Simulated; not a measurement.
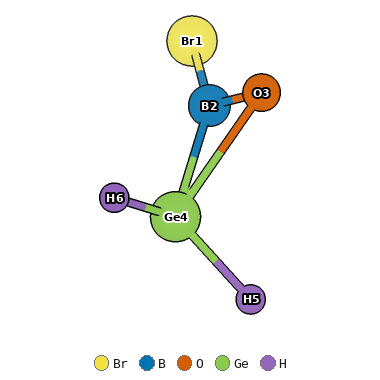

The system is BBrGeH₂O (SMILES Br[B]1[O][GeH2]1) with the probe H2; the picture shows it without the atoms that are moved over the map. 
- The probe is moved over a plane parallel to the molecule's main plane, 3.76 Å above it.
- First axis: x of the probe's H atom. Second axis: y of the probe's H atom.
- Nothing is relaxed (molecule and probe rigid, the probe upright with H nearest the plane).
- The scan uses an 11 × 9 grid.
- Points are written as (first, second).
- Energies: kJ/mol, counted from molecule and probe far apart, each relaxed in its own basis (no counterpoise correction).
- The calculation used RKS PBE-D4/def2-SVPD.

Range: x of the probe's H atom from −3.55 to 3.55 Å; y of the probe's H atom from −2.84 to 2.84 Å.

What will the energy surface look like?

The lowest grid point is at (−1.42 Å, 0.00 Å), −2.50 kJ/mol from molecule and probe far apart, each relaxed in its own basis (no counterpoise correction). A higher local minimum lies near (1.42 Å, 0.00 Å) (0.06 kJ/mol above the lowest at that grid point). The highest grid point, (−3.55 Å, −2.84 Å), lies 1.94 kJ/mol above the lowest. On the interpolated surface the easiest way out of the lowest well to the well at about (1.25 Å, 0.12 Å) passes a barrier of about 0.13 kJ/mol, counted from the interpolated bottom of the well. Fitted over the points near the minimum, the curvatures are about 0.0044 and 0.0056 eV/Å² along the soft and the stiff direction.

```
y of the probe's H atom ↓, x of the probe's H atom →  −3.55  −2.84  −2.13  −1.42  −0.71   0.00   0.71   1.42   2.13   2.84   3.55
                                                2.84  −0.95  −1.14  −1.25  −1.28  −1.26  −1.22  −1.21  −1.19  −1.12  −0.98  −0.77
                                                2.13  −1.44  −1.65  −1.76  −1.80  −1.74  −1.70  −1.71  −1.70  −1.60  −1.39  −1.09
                                                1.42  −1.93  −2.02  −2.08  −2.18  −2.13  −2.09  −2.14  −2.14  −2.00  −1.75  −1.38
                                                0.71  −2.28  −2.28  −2.22  −2.38  −2.36  −2.30  −2.36  −2.39  −2.26  −1.97  −1.56
                                                0.00  −2.19  −2.29  −2.33  −2.50  −2.46  −2.38  −2.42  −2.44  −2.32  −2.01  −1.59
                                               −0.71  −1.77  −2.05  −2.26  −2.42  −2.40  −2.35  −2.36  −2.32  −2.17  −1.87  −1.46
                                               −1.42  −1.27  −1.61  −1.89  −2.11  −2.18  −2.16  −2.13  −2.03  −1.85  −1.56  −1.20
                                               −2.13  −0.85  −1.12  −1.40  −1.64  −1.78  −1.77  −1.69  −1.57  −1.39  −1.15  −0.87
                                               −2.84  −0.56  −0.75  −0.95  −1.14  −1.26  −1.27  −1.18  −1.06  −0.92  −0.75  −0.59
```

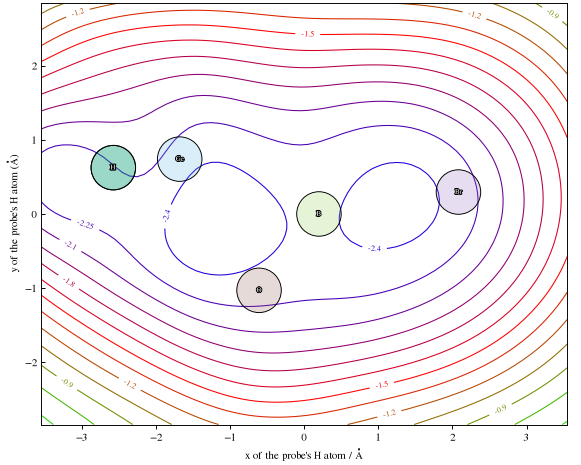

In the figure: contour lines labelled in kJ/mol, labelled circles for the molecule's atoms, projected on the plane. Between grid points the surface is interpolated.

Time for the 99 points that were run: 12 min on 1 thread of Intel(R) Xeon(R) Platinum 8375C CPU @ 2.90GHz (Ice Lake) (shared host).
